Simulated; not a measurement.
A series of calculations on Si₂H₇Cl

Part 1: Relaxation

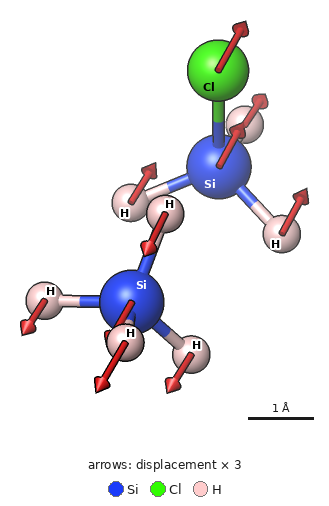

A relaxation of Si₂H₇Cl. The starting structure is drawn; red arrows show the displacements, magnified 3 times. The two geometries are superimposed by the best rigid fit.

Style: ball-and-stick. Shown from a free direction.

The run was meant to prepare an end point of a later path (reaction) calculation, from a guessed geometry; whether the relaxed structure still is that end point isn't judged here.

Method: RKS PBE0-D4/6-31G* in the program. Settings: no spin polarisation; force threshold 0.03 eV/Å; at most 50 steps.

What happened in the run?

Answer. The energy falls by 3.60 kcal/mol in 4 accepted moves (5 points after the start). Largest force component: 0.65 eV/Å at the start, 0.026 eV/Å at the end. The line search rejected the trial step at point 3 of the run, counted from 0. The Cl atom moves most after the best rigid fit: 0.41 Å. Largest moves by element: Cl 0.41 Å, H 0.37 Å, Si 0.34 Å. Among the contacts that change: Si–Si 3.433 → 4.106 Å, Cl–Si 2.107 → 2.064 Å, H–Si 1.470 → 1.488 Å. The run took 12 s on 1 thread of Intel(R) Xeon(R) 6975P-C (Granite Rapids) (shared host), peak memory 0.16 GiB.

Limits of the set-up: the start holds two separate molecules, 2.6 Å apart at their closest, whose relative position is a soft coordinate.

Part 2: Relaxation

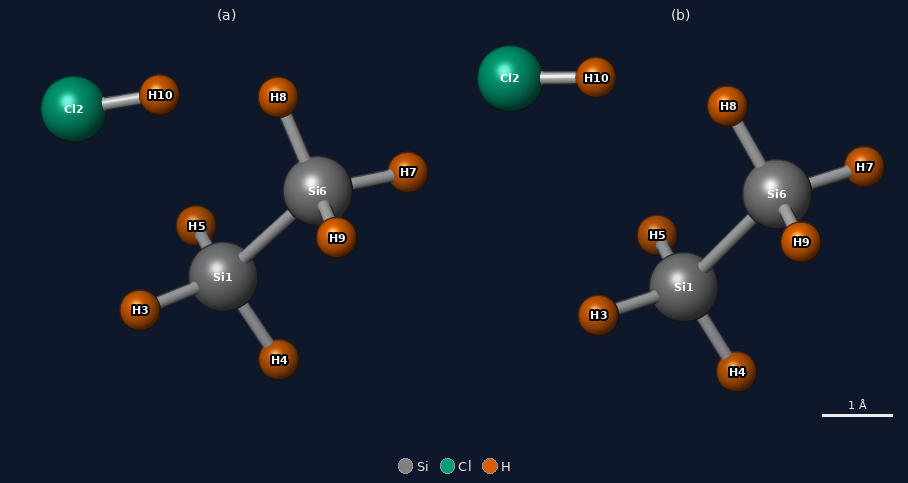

The structure of Si2H7Cl before (left) and after (right) a relaxation, at one scale.

A ball-and-stick model, seen at a tilt.

The run was meant to prepare an end point of a later path (reaction) calculation, from a guessed geometry; whether the relaxed structure still is that end point isn't judged here.

All numbers below come from an electronic-structure code, RKS PBE0-D4/6-31G*. (no spin polarisation; force threshold 0.03 eV/Å; at most 50 steps)

> What changed between the two?

The largest move after the best rigid fit is that of Cl2, 0.52 Å. By element the largest moves are Cl 0.52 Å, H 0.36 Å, Si 0.18 Å. Some distances before and after: Si1–Si6 2.257 → 2.339 Å, Cl2–H10 1.334 → 1.288 Å, Si1–H3 1.484 → 1.488 Å, Si1–H4 1.494 → 1.490 Å. Among the angles between lasting bonds that change: H4–Si1–Si6 105.7° → 109.3°, Si1–Si6–H8 113.2° → 110.6°, H3–Si1–Si6 112.4° → 110.2°. Over 6 accepted moves (7 points after the start) the energy falls by 0.165 eV. The largest force component goes from 1.2 to 0.0088 eV/Å. The line search rejected the trial step at point 6 of the run, counted from 0. Cost: 16 s on 1 thread of Intel(R) Xeon(R) 6975P-C (Granite Rapids), on a shared host, peak memory 0.16 GiB.

Part 3: Path

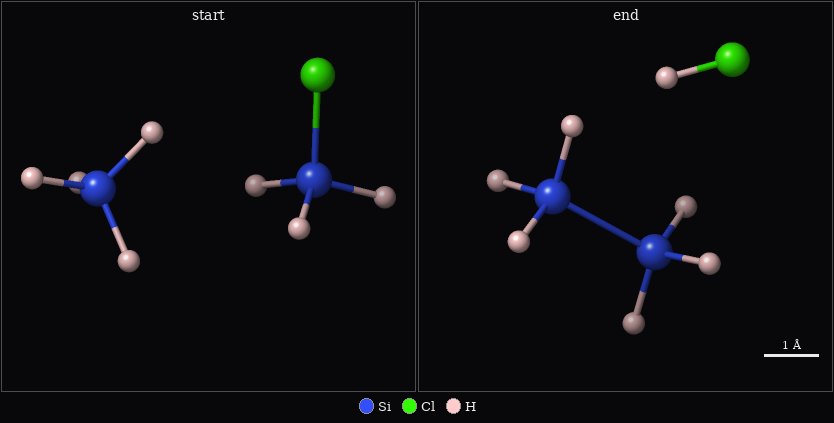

The two relaxed end points of a path for Si2H7Cl, made up at the start of SiH3Cl and SiH$_{4}$. The picture is a ball-and-stick view, seen from a free direction.

Method: RKS PBE0-D4/6-31G*.

Run with 7 movable images; climbing image; force threshold 0.03 eV/Å; iteration limit 60.

Start:
```xyz
10

Si    0.6635   -0.0294   -0.1042
Cl    1.3846    0.0748    1.8267
H     1.8085    0.1109   -1.0379
H    -0.3069    1.0744   -0.3123
H    -0.0040   -1.3398   -0.2971
Si   -3.1849    0.0225    1.3258
H    -3.1572   -0.8551    0.1234
H    -4.3065   -0.3837    2.2137
H    -3.3671    1.4361    0.8988
H    -1.8963   -0.1106    2.0574
```

End:
```xyz
10

Si   -0.4731    0.0662   -0.5034
Cl    0.5036   -0.6106    3.3510
H     0.4836    1.0379    0.0929
H    -0.6478    0.3814   -1.9494
H     0.0779   -1.3106   -0.3718
Si   -2.5450    0.2075    0.5727
H    -3.5340   -0.7300   -0.0286
H    -2.4144   -0.1607    2.0193
H    -3.0917    1.5921    0.5198
H    -0.7255   -0.4732    2.9918
```

### Predict the minimum-energy path and its barrier.

The energy climbs by 249.3 kJ/mol to image 4 and then falls by 167.4 kJ/mol, so the end point sits at +81.9 kJ/mol. Breaking: Si1–Cl2 (2.06 → 2.63 at the top → 4.03 Å), Si6–H10 (1.49 → 1.73 at the top → 3.10 Å). Forming: Cl2–H10 (3.29 → 1.79 at the top → 1.29 Å), Si1–Si6 (4.11 → 2.57 at the top → 2.34 Å). The band converged in 23 iterations, with a climbing image at the top. At the top, the vibrational analysis gives one imaginary mode (847i cm⁻¹), as a transition state must have.

Energies of the converged images:

```json
{"image": "0", "path (Å)": "0.00", "E (kJ/mol)": "0.0"}
{"image": "1", "path (Å)": "1.62", "E (kJ/mol)": "-0.1"}
{"image": "2", "path (Å)": "3.23", "E (kJ/mol)": "0.9"}
{"image": "3", "path (Å)": "4.85", "E (kJ/mol)": "58.3"}
{"image": "4", "path (Å)": "6.47", "E (kJ/mol)": "249.3"}
{"image": "5", "path (Å)": "7.09", "E (kJ/mol)": "161.4"}
{"image": "6", "path (Å)": "7.72", "E (kJ/mol)": "104.2"}
{"image": "7", "path (Å)": "8.35", "E (kJ/mol)": "85.2"}
{"image": "8", "path (Å)": "8.98", "E (kJ/mol)": "81.9"}
```

The geometry at the top of the path:

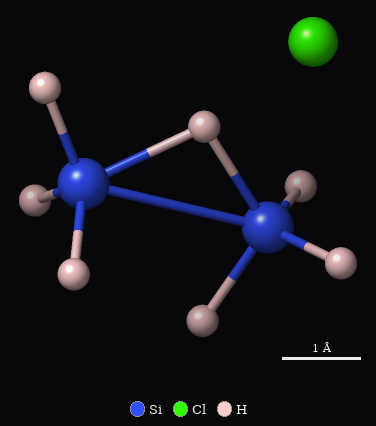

Limits of the set-up: the start holds two separate molecules, 3.1 Å apart at their closest, whose relative position is a soft coordinate.

The run took 4.8 min on 1 thread of Intel(R) Xeon(R) 6975P-C (Granite Rapids), on a shared host, peak memory 0.16 GiB.
